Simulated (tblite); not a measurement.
# GFN2-xTB run of CH4FNOSi (SMILES O[SiH2]/N=C/F)

Aim: the vertical singlet–triplet gap of CH4FNOSi at GFN2-xTB, from 2 runs. 

The calculation is run with tblite 0.8.0.

38 further runs of the same task are left out: 38 set aside as unsound or not needed.

### 1 The system as given

CH4FNOSi: 9 atoms, total charge 0, spin state singlet. SMILES: `O[SiH2]/N=C/F`. The shape is that of a GFN2-xTB optimisation. This is one conformer, not always the lowest.

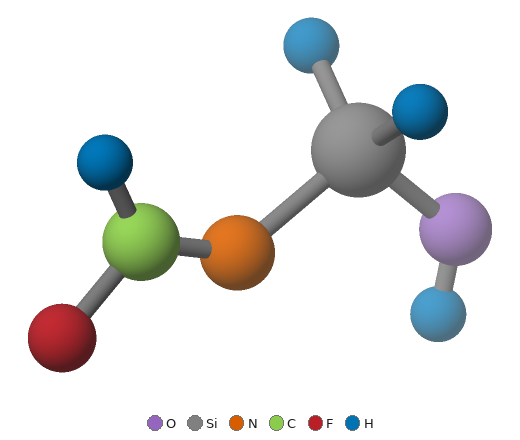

The structure, seen from a chosen angle (oxygen purple, silicon grey, nitrogen orange, carbon green, fluorine red, hydrogen blue).

### 2 Energy and gradient at GFN2-xTB

Contents of xtb_job.py:

```python
# GFN2-xTB energy and gradient
import json
import numpy as np
from tblite.interface import Calculator

symbols = ["O", "Si", "N", "C", "F", "H", "H", "H", "H"]
numbers = np.array([8, 14, 7, 6, 9, 1, 1, 1, 1])
positions = np.array([
    [-1.354380, 0.873510, 1.533770],
    [-0.181090, -0.119690, 1.033620],
    [-0.023670, 0.188900, -0.671180],
    [0.730840, -0.265350, -1.530130],
    [0.631320, 0.153890, -2.797450],
    [-1.794350, 1.451650, 0.914170],
    [1.056100, 0.224030, 1.725100],
    [-0.598550, -1.501230, 1.245050],
    [1.533780, -1.005700, -1.452940],
]) / 0.529177210903  # angstrom to bohr

calculator = Calculator("GFN2-xTB", numbers, positions, charge=0, uhf=0)
calculator.set("accuracy", 0.1)
calculator.add("spin-polarization", 1.0)
res = calculator.singlepoint()

print(f"Energy: {res.get('energy') * 627.5095:.8f} kcal/mol")
eps = np.atleast_2d(res.get("orbital-energies")) * 27.211386
occ = np.atleast_2d(res.get("orbital-occupations"))
filled = occ.sum(axis=0) if eps.shape[0] == 1 else occ[0]
homo = np.nonzero(filled > 0.5)[0].max()
print(f"HOMO {eps[0, homo]:.4f} eV")
if homo + 1 < eps.shape[1]:
    print(f"LUMO {eps[0, homo + 1]:.4f} eV, gap {eps[0, homo + 1] - eps[0, homo]:.4f} eV")
mu = res.get("dipole") * 2.541746
print(f"|mu|: {np.linalg.norm(mu):.4f} D, components " + " ".join(f"{c:.4f}" for c in mu))
q = res.get("charges")
g = res.get("gradient")
print("atom     charge      dE/dx        dE/dy        dE/dz   (Eh/bohr)")
for i, s in enumerate(symbols):
    print(f"{s:<2}{i + 1:<3} {q[i]:9.4f} {g[i, 0]:12.7f} {g[i, 1]:12.7f} {g[i, 2]:12.7f}")
print(f"gradient norm {np.linalg.norm(g):.6f} Eh/bohr")
out = {k: np.asarray(res.get(k)).tolist() for k in ("energy", "gradient", "charges", "dipole", "orbital-energies", "orbital-occupations")}
out.update(symbols=symbols, positions=(positions * 0.529177210903).tolist())
json.dump(out, open("results.json", "w"))
```

Run with:

```console
$ python xtb_job.py
```

What it wrote:

```text
------------------------------------------------------------
  cycle        total energy    energy error   density error
------------------------------------------------------------
      1     -17.35576063434  -1.7504082E+01   2.5629110E-01
      2     -17.64592746730  -2.9016683E-01   9.7505440E-02
      3     -17.66292599799  -1.6998531E-02   6.7572333E-02
      4     -17.67825608205  -1.5330084E-02   2.7747867E-02
      5     -17.67920209465  -9.4601261E-04   1.0051434E-02
      6     -17.67940950415  -2.0740949E-04   6.1017902E-03
      7     -17.67956381590  -1.5431175E-04   1.6783109E-03
      8     -17.67956086093   2.9549657E-06   1.0999097E-03
      9     -17.67956909805  -8.2371189E-06   3.9373962E-04
     10     -17.67957013055  -1.0325021E-06   1.0339725E-04
     11     -17.67957020002  -6.9467426E-08   9.3320645E-06
     12     -17.67957020040  -3.7950443E-10   6.1351498E-06
     13     -17.67957020064  -2.4022029E-10   2.4246249E-06
     14     -17.67957020068  -4.3293369E-11   4.9675440E-07
------------------------------------------------------------

 total:                                   0.014 sec
Energy: -11094.09825685 kcal/mol
HOMO -10.9024 eV
LUMO -7.4818 eV, gap 3.4206 eV
|mu|: 1.1040 D, components 0.6348 -0.7036 0.5665
atom     charge      dE/dx        dE/dy        dE/dz   (Eh/bohr)
O 1     -0.4645    0.0001086   -0.0002068   -0.0000421
Si2      0.5357   -0.0001005    0.0001848    0.0000196
N 3     -0.3238    0.0000891   -0.0000508    0.0000420
C 4      0.2467   -0.0001764    0.0001634   -0.0002554
F 5     -0.1887    0.0000197   -0.0000230    0.0001447
H 6      0.3240   -0.0000426    0.0001158   -0.0000161
H 7     -0.0759    0.0000196    0.0000137    0.0000008
H 8     -0.0759    0.0000063   -0.0000810    0.0000190
H 9      0.0222    0.0000763   -0.0001160    0.0000874
gradient norm 0.000555 Eh/bohr
```

It took 0.39 s on 1 thread of Intel Xeon at 2.50GHz (Skylake/Cascade Lake), shared host.

### 3 The triplet

Contents of molecule.xyz:

```xyz
9

O     -1.354380     0.873510     1.533770
Si    -0.181090    -0.119690     1.033620
N     -0.023670     0.188900    -0.671180
C      0.730840    -0.265350    -1.530130
F      0.631320     0.153890    -2.797450
H     -1.794350     1.451650     0.914170
H      1.056100     0.224030     1.725100
H     -0.598550    -1.501230     1.245050
H      1.533780    -1.005700    -1.452940
```

Contents of job.py:

```python
import json
import numpy as np
from tblite.interface import Calculator
from tblite.interface import symbols_to_numbers

symbols = list(map(str, np.loadtxt("molecule.xyz", skiprows=2, usecols=0, dtype=str, ndmin=1)))
numbers = np.array(symbols_to_numbers(symbols))
positions = np.loadtxt("molecule.xyz", skiprows=2, usecols=(1, 2, 3), ndmin=2) / 0.529177210903

calc = Calculator("GFN2-xTB", numbers, positions, charge=0, uhf=2)
calc.set("accuracy", 0.1)
calc.add("spin-polarization", 1.0)
sp = calc.singlepoint()

print(f"E(total): {sp.get('energy') * 627.5095:.8f} kcal/mol")
eps = np.atleast_2d(sp.get("orbital-energies")) * 27.211386
occ = np.atleast_2d(sp.get("orbital-occupations"))
filled = occ.sum(axis=0) if eps.shape[0] == 1 else occ[0]
homo = np.nonzero(filled > 0.5)[0].max()
print("  MO   occupation   energy/eV")
for i in range(max(0, homo - 4), min(eps.shape[1], homo + 5)):
    print(f"{i + 1:4d} {filled[i]:10.4f} {eps[0, i]:12.4f}")
mu = sp.get("dipole") * 2.541746
print(f"|mu|: {np.linalg.norm(mu):.4f} D, components " + " ".join(f"{c:.4f}" for c in mu))
q = sp.get("charges")
g = sp.get("gradient")
print("atom     charge      dE/dx        dE/dy        dE/dz   (Eh/bohr)")
for i, s in enumerate(symbols):
    print(f"{s:<2}{i + 1:<3} {q[i]:9.4f} {g[i, 0]:12.7f} {g[i, 1]:12.7f} {g[i, 2]:12.7f}")
print(f"gradient norm {np.linalg.norm(g):.6f} Eh/bohr")
out = {k: np.asarray(sp.get(k)).tolist() for k in ("energy", "gradient", "charges", "dipole", "orbital-energies", "orbital-occupations")}
out.update(symbols=symbols, positions=(positions * 0.529177210903).tolist())
json.dump(out, open("results.json", "w"))
```

Run with:

```console
$ python job.py
```

What it wrote:

```text
------------------------------------------------------------
  cycle        total energy    energy error   density error
------------------------------------------------------------
      1     -17.08275033246  -1.7231071E+01   2.5795834E-01
      2     -17.06508846664   1.7661866E-02   2.3736269E-01
      3     -17.50489570463  -4.3980724E-01   1.3864585E-01
      4     -17.53880695560  -3.3911251E-02   8.0012993E-02
      5     -17.53163729911   7.1696565E-03   3.5313923E-02
      6     -17.54029102450  -8.6537254E-03   1.9535795E-02
      7     -17.54092198041  -6.3095591E-04   8.9771685E-03
      8     -17.54104542544  -1.2344503E-04   5.4553046E-03
      9     -17.54102888381   1.6541636E-05   2.9390495E-03
     10     -17.54105070805  -2.1824249E-05   9.5665779E-04
     11     -17.54105468340  -3.9753497E-06   4.2397844E-04
     12     -17.54105508747  -4.0406645E-07   1.0871906E-04
     13     -17.54105514029  -5.2819672E-08   2.9152266E-05
     14     -17.54105514417  -3.8823202E-09   6.1653134E-06
     15     -17.54105514423  -5.3614002E-11   2.8135042E-06
     16     -17.54105514425  -2.4840574E-11   7.8816091E-07
------------------------------------------------------------

 total:                                   0.018 sec
E(total): -11007.17874304 kcal/mol
  MO   occupation   energy/eV
  12     1.0000     -12.9054
  13     1.0000     -12.8686
  14     1.0000     -12.1116
  15     1.0000     -11.6456
  16     1.0000      -7.0655
  17     0.0000      -4.8289
  18     0.0000      -4.5147
  19     0.0000      -2.8045
  20     0.0000       0.0173
|mu|: 1.7357 D, components 0.4846 -0.7780 1.4740
atom     charge      dE/dx        dE/dy        dE/dz   (Eh/bohr)
O 1     -0.4664    0.0014164   -0.0007494   -0.0020339
Si2      0.5051    0.0065295   -0.0091348    0.0159323
N 3     -0.2120    0.0662498   -0.0305689   -0.1151718
C 4      0.1004   -0.0744515    0.0462185    0.0803700
F 5     -0.2166   -0.0015641   -0.0066202    0.0311206
H 6      0.3223   -0.0003041    0.0005639   -0.0008686
H 7     -0.0579   -0.0029662   -0.0005345   -0.0017379
H 8     -0.0603    0.0006573    0.0031641   -0.0012684
H 9      0.0855    0.0044328   -0.0023386   -0.0063423
gradient norm 0.184983 Eh/bohr
```

Run time: 0.49 s. Hardware: 1 thread of Intel Xeon at 2.50GHz (Skylake/Cascade Lake), shared host.

### 4 Outcome

At GFN2-xTB:

| quantity | value |
| --- | --- |
| singlet: total energy | -17.67957 Eh |
| singlet: dipole moment | 1.10 D |
| singlet: HOMO energy | -10.90 eV |
| singlet: LUMO energy | -7.48 eV |
| singlet: HOMO–LUMO gap | 3.42 eV |
| singlet: largest force on an atom | 0.018 eV/Å |
| triplet: total energy | -17.54106 Eh |
| triplet: dipole moment | 1.74 D |
| triplet: HOMO energy (as the program lists it) | -7.07 eV |
| triplet: LUMO energy (as the program lists it) | -4.83 eV |
| triplet: largest force on an atom | 7.011 eV/Å |
| vertical energy of the triplet above the singlet | 3.769 eV |

**Reading.** At this shape the triplet lies 3.77 eV (364 kJ/mol) above the singlet.
